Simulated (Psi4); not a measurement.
# HF/6-311+G(d,p) run of CH5AlF− (SMILES F[CH2][AlH3-])

What is the energy change on altering one bond length of CH5AlF− at HF/6-311+G**? 

Program for the calculation: Psi4 1.11.

## (1) The system as given

CH5AlF− has 8 atoms, charge -1, and is taken as a singlet. As SMILES, `F[CH2][AlH3-]`. The shape comes from GFN2-xTB, which is rough for such elements, and wasn't checked as a minimum.

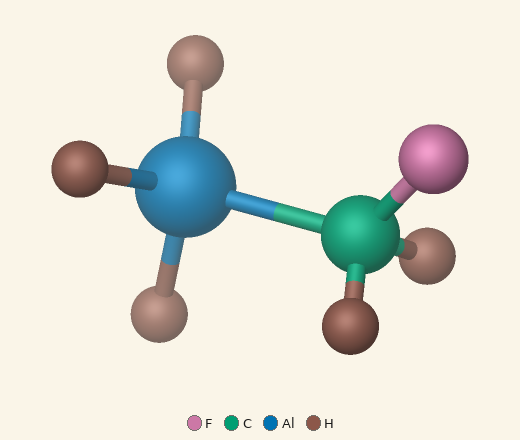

Viewed from a chosen angle; fluorine pink, carbon teal, aluminium blue, hydrogen brown.

## (2) Energy and gradient at HF/6-311+G(d,p)

Contents of ch5alf.json:

```json
{
 "schema_name": "qcschema_input",
 "schema_version": 1,
 "molecule": {
  "schema_name": "qcschema_molecule",
  "schema_version": 2,
  "symbols": ["F", "C", "Al", "H", "H", "H", "H", "H"],
  "geometry": [-2.53032438, 2.5702165, -2.06781391, -1.09738286, 0.36560531, -1.55004785, 1.09195934, -0.27189379, 1.63621937, 0.11763545, 0.15926612, -3.24333695, -2.49511879, -1.18325201, -1.72770101, -0.59573616, -0.32265184, 4.15666048, 2.15855856, -3.05925873, 0.94765986, 3.35040883, 1.74194954, 1.84836002],
  "molecular_charge": -1,
  "molecular_multiplicity": 1,
  "fix_symmetry": "c1",
  "fix_com": true,
  "fix_orientation": true
 },
 "driver": "gradient",
 "model": {
  "method": "hf",
  "basis": "6-311+G**"
 },
 "keywords": {
  "reference": "rhf",
  "puream": true,
  "e_convergence": 1e-09,
  "d_convergence": 1e-08,
  "scf_type": "pk"
 }
}
```

Run with:

```console
$ psi4 --qcschema ch5alf.json -n 1 --memory 1600MB
```

stdout:

```text
[...]
  Running in c1 symmetry.
[...]
  Nuclear repulsion =   97.087999622244212
[...]
  Multiplicity = 1
[...]
  Nalpha       = 17
  Nbeta        = 17
[...]
    Number of basis functions: 104
[...]
   @RHF iter   1:  -382.09640739739041   -1.02255e+00   3.38947e-03 DIIS/ADIIS
[...]
   @RHF iter  11:  -382.17136285260494   -5.22959e-12   4.05972e-09 DIIS
[...]
    Orbital Energies [Eh]
    ---------------------
    Doubly Occupied:
       1A    -58.231131     2A    -26.090624     3A    -11.090434
       4A     -4.643500     5A     -2.959272     6A     -2.959120
       7A     -2.958824     8A     -1.391896     9A     -0.730781
      10A     -0.497807    11A     -0.488768    12A     -0.464429
      13A     -0.357014    14A     -0.329476    15A     -0.215283
      16A     -0.213571    17A     -0.206090
[...]
  @RHF Final Energy:  -382.17136285260494
   => Energetics <=
    Nuclear Repulsion Energy =             97.0879996222442117
    One-Electron Energy =                -730.8626824967398079
    Two-Electron Energy =                 251.6033200218906813
    Total Energy =                       -382.1713628526049433
[...]
 Multipole Moments:
 ------------------------------------------------------------------------------------
     Multipole            Electronic (a.u.)      Nuclear  (a.u.)        Total (a.u.)
 ------------------------------------------------------------------------------------
 L = 1.  Multiply by 2.5417464519 to convert [e a0] to [Debye]
 Dipole X            :         12.2278260          -12.6259973           -0.3981713
 Dipole Y            :        -19.5423028           19.1270142           -0.4152887
 Dipole Z            :          3.6193829           -4.6581181           -1.0387352
 Magnitude           :                                                    1.1874241
[...]
  -Total Gradient:
     Atom            X                  Y                   Z
    ------   -----------------  -----------------  -----------------
       1       -0.002389269860    -0.003990715479    -0.007750321524
       2        0.001627529813     0.015291549448     0.016699112210
       3        0.008206405695    -0.005425663223     0.009650966387
       4        0.004042003130    -0.000376693042    -0.008521671279
       5       -0.006862766751    -0.005908152637    -0.002191125881
       6        0.003962721758     0.000195730040    -0.007109563264
       7       -0.002375109965     0.005483613699     0.000492655043
       8       -0.006211513817    -0.005269668808    -0.001270051690
[...]
```

The result, in JSON:

```text
{
 "driver": "gradient",
 "model": {
  "method": "hf",
  "basis": "6-311+G**"
 },
 "success": true,
 "return_result": [-0.0023892698599418394, -0.003990715478794898, -0.007750321523762468, 0.0016275298130810356, 0.015291549448303687, 0.01669911220989806, 0.008206405694672243, -0.005425663222529482, 0.00965096638737208, 0.004042003130235755, -0.0003766930418964143, -0.008521671279011656, -0.006862766751448951, -0.005908152637320557, -0.0021911258812104435, 0.00396272175750257, 0.00019573003980746188, -0.007109563263501498, -0.0023751099647489615, 0.005483613699247436, 0.0004926550433382686, -0.006211513816925404, -0.005269668807601616, -0.0012700516901607206],
 "properties": {
  "calcinfo_nbasis": 104,
  "calcinfo_nmo": 104,
  "calcinfo_nalpha": 17,
  "calcinfo_nbeta": 17,
  "calcinfo_natom": 8,
  "nuclear_repulsion_energy": 97.08799962224421,
  "return_energy": -382.17136285260494,
  "return_gradient": [-0.0023892698599418394, -0.003990715478794898, -0.007750321523762468, 0.0016275298130810356, 0.015291549448303687, 0.01669911220989806, 0.008206405694672243, -0.005425663222529482, 0.00965096638737208, 0.004042003130235755, -0.0003766930418964143, -0.008521671279011656, -0.006862766751448951, -0.005908152637320557, -0.0021911258812104435, 0.00396272175750257, 0.00019573003980746188, -0.007109563263501498, -0.0023751099647489615, 0.005483613699247436, 0.0004926550433382686, -0.006211513816925404, -0.005269668807601616, -0.0012700516901607206],
  "scf_one_electron_energy": -730.8626824967398,
  "scf_two_electron_energy": 251.60332002189068,
  "scf_dipole_moment": [-0.39817129479742697, -0.41528865139081006, -1.0387352293353809],
  "scf_total_energy": -382.17136285260494,
  "scf_total_gradient": [-0.0023892698599418394, -0.003990715478794898, -0.007750321523762468, 0.0016275298130810356, 0.015291549448303687, 0.01669911220989806, 0.008206405694672243, -0.005425663222529482, 0.00965096638737208, 0.004042003130235755, -0.0003766930418964143, -0.008521671279011656, -0.006862766751448951, -0.005908152637320557, -0.0021911258812104435, 0.00396272175750257, 0.00019573003980746188, -0.007109563263501498, -0.0023751099647489615, 0.005483613699247436, 0.0004926550433382686, -0.006211513816925404, -0.005269668807601616, -0.0012700516901607206],
  "scf_iterations": 11
 }
}
```

It took 6.9 s on 1 thread of Intel Xeon Platinum 8375C at 2.90GHz (Ice Lake), shared host; peak memory 0.41 GiB.

## (3) The distorted shape: the energy at HF/6-311+G(d,p)

Contents of ch5alf.in:

```
memory 1600 MB

molecule mol {
  -1 1
  F
  C 1 R2
  Al 2 R3 1 A3
  H 2 R4 1 A4 3 D4
  H 2 R5 4 A5 1 D5
  H 3 R6 2 A6 5 D6
  H 3 R7 6 A7 2 D7
  H 3 R8 6 A8 7 D8

  R2 = 1.6308
  R3 = 2.073397
  A3 = 126.13872
  R4 = 1.108253
  A4 = 103.59472
  D4 = -125.50741
  R5 = 1.108015
  A5 = 104.22914
  D5 = 108.11726
  R6 = 1.605381
  A6 = 111.56091
  D6 = -60.66292
  R7 = 1.620799
  A7 = 111.42441
  D7 = -109.85655
  R8 = 1.605175
  A8 = 111.54308
  D8 = -124.84812
  units angstrom
  symmetry c1
}

set globals {
  basis         6-311+G**
  puream        true
  e_convergence 1e-09
  d_convergence 1e-08
  scf_type      pk
}

e, wfn = energy('scf', return_wfn=True)
oeprop(wfn, 'DIPOLE', 'WIBERG_LOWDIN_INDICES', 'MULLIKEN_CHARGES')
```

Run with:

```console
$ psi4 ch5alf.in ch5alf.out -n 1
```

ch5alf.out:

```text
[...]
  Running in c1 symmetry.
[...]
  Nuclear repulsion =   92.829682366233683
[...]
  Multiplicity = 1
[...]
  Nalpha       = 17
  Nbeta        = 17
[...]
    Number of basis functions: 104
[...]
   @RHF iter   1:  -382.07806139281286   -1.28425e+00   3.46618e-03 DIIS/ADIIS
[...]
   @RHF iter  12:  -382.15458731475985   -9.43601e-12   4.73974e-09 DIIS
[...]
    Orbital Energies [Eh]
    ---------------------
    Doubly Occupied:
       1A    -58.242909     2A    -26.064149     3A    -11.115776
       4A     -4.655010     5A     -2.970842     6A     -2.970547
       7A     -2.970362     8A     -1.322161     9A     -0.733214
      10A     -0.450253    11A     -0.434207    12A     -0.416014
      13A     -0.366571    14A     -0.353942    15A     -0.231350
      16A     -0.224315    17A     -0.220090
[...]
  @RHF Final Energy:  -382.15458731475985
   => Energetics <=
    Nuclear Repulsion Energy =             92.8296823662336834
    One-Electron Energy =                -722.4851136386911321
    Two-Electron Energy =                 247.5008439576976116
    Total Energy =                       -382.1545873147598513
[...]
 Multipole Moments:
 ------------------------------------------------------------------------------------
     Multipole            Electronic (a.u.)      Nuclear  (a.u.)        Total (a.u.)
 ------------------------------------------------------------------------------------
 L = 1.  Multiply by 2.5417464519 to convert [e a0] to [Debye]
 Dipole X            :          0.0169592           -0.0115516            0.0054075
 Dipole Y            :          1.8705092           -0.7022733            1.1682359
 Dipole Z            :         -5.4004227            4.9735141           -0.4269086
 Magnitude           :                                                    1.2438068
[...]
  Mulliken Charges: (a.u.)
   Center  Symbol    Alpha    Beta     Spin     Total
       1     F     4.71895  4.71895  0.00000 -0.43790
       2     C     3.18511  3.18511  0.00000 -0.37023
       3    AL     6.06114  6.06114  0.00000  0.87771
       4     H     0.45247  0.45247  0.00000  0.09505
       5     H     0.45262  0.45262  0.00000  0.09477
       6     H     0.70773  0.70773  0.00000 -0.41546
       7     H     0.71432  0.71432  0.00000 -0.42864
       8     H     0.70765  0.70765  0.00000 -0.41531
   Total alpha = 17.00000, Total beta = 17.00000, Total charge = -1.00000
[...]
```

Wall time 3.9 s (1 thread of Intel Xeon Platinum 8375C at 2.90GHz (Ice Lake), shared host); peak memory 0.41 GiB.

## (4) What came out

Level: HF/6-311+G**.

| quantity | value |
| --- | --- |
| first shape: total energy | -382.17136 Eh |
| first shape: HOMO energy | -5.61 eV |
| first shape: LUMO energy | 4.82 eV |
| first shape: HOMO–LUMO gap (to an unbound level, set by the basis) | 10.43 eV |
| first shape: largest force on an atom | 1.167 eV/Å |
| distorted shape: total energy | -382.15459 Eh |
| distorted shape: HOMO energy | -5.99 eV |
| distorted shape: LUMO energy | 4.74 eV |
| distorted shape: HOMO–LUMO gap (to an unbound level, set by the basis) | 10.73 eV |
| energy change with the F1–C2 bond stretched from 1.418 to 1.631 Å | 0.456 eV |

In words: With the F1–C2 bond stretched from 1.418 to 1.631 Å the energy rises by 0.46 eV (44.0 kJ/mol). The first shape isn't relaxed at this level, so the change isn't measured from a minimum. The largest force (first shape) is 1.17 eV/Å: the shape isn't a stationary point for this species at this level. Mulliken charges (distorted shape) run from -0.44 on F1 to +0.88 on Al3; in a basis this large or diffuse they mean little.
